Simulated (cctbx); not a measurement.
# Structure factors of RuSi: free atoms against the crystal

RuSi, cubic, space group Pm3̄m (No. 221), with a = 2.942 Å. Static structure factors of the conventional cell, from a PBE density from GPAW (a 450 eV cutoff and 8 × 8 × 8 k-points), are set against those of free spherical atoms at the same places. The cell and the atoms were relaxed with PBE first.

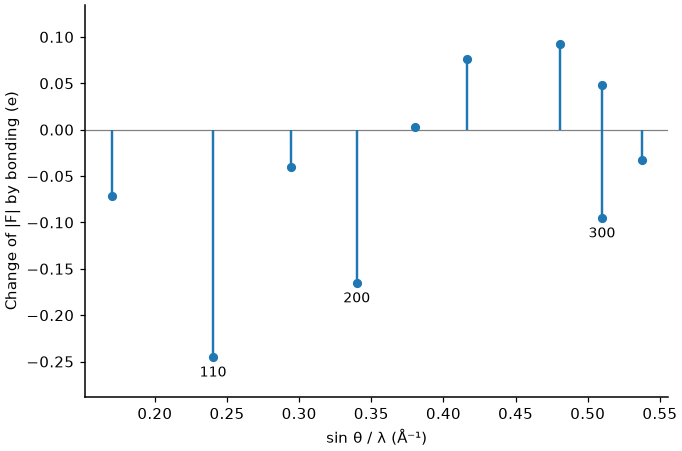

Among the reflections shown the largest change is on 110: |F| goes from 41.84 to 41.59 e, a change of −0.6 %.

| reflection | d (Å) | free atoms (e) | crystal (e) | change (e) |
| --- | --- | --- | --- | --- |
| 100 | 2.942 | 26.43 | 26.36 | −0.071 |
| 110 | 2.080 | 41.84 | 41.59 | −0.245 |
| 111 | 1.699 | 21.85 | 21.81 | −0.040 |
| 200 | 1.471 | 35.90 | 35.73 | −0.165 |
| 210 | 1.316 | 19.14 | 19.14 | 0.003 |
| 211 | 1.201 | 32.25 | 32.33 | 0.076 |
| 220 | 1.040 | 29.66 | 29.75 | 0.092 |
| 300 | 0.981 | 16.34 | 16.25 | −0.095 |

The run says nothing on whether this crystal structure is the stable one.

Unless a measurement is named, the values are calculated.

Measured cost of this study's runs, whether or not they are used above (SiRu), on shared hosts:

| program | run | level | atoms | k-mesh | cutoff | hardware | wall time |
| --- | --- | --- | --- | --- | --- | --- | --- |
| GPAW | SCF and density | PBE | 2 | 8×8×8 | 450 eV | 4 MPI ranks of Arm Neoverse V1 | 6 s |
| cctbx | structure factors | – | – | – | – | 1 thread of Arm Neoverse V1 | 0.36 s |

Each time is that of one step. Some steps read the files of earlier runs, which need not all be listed here.
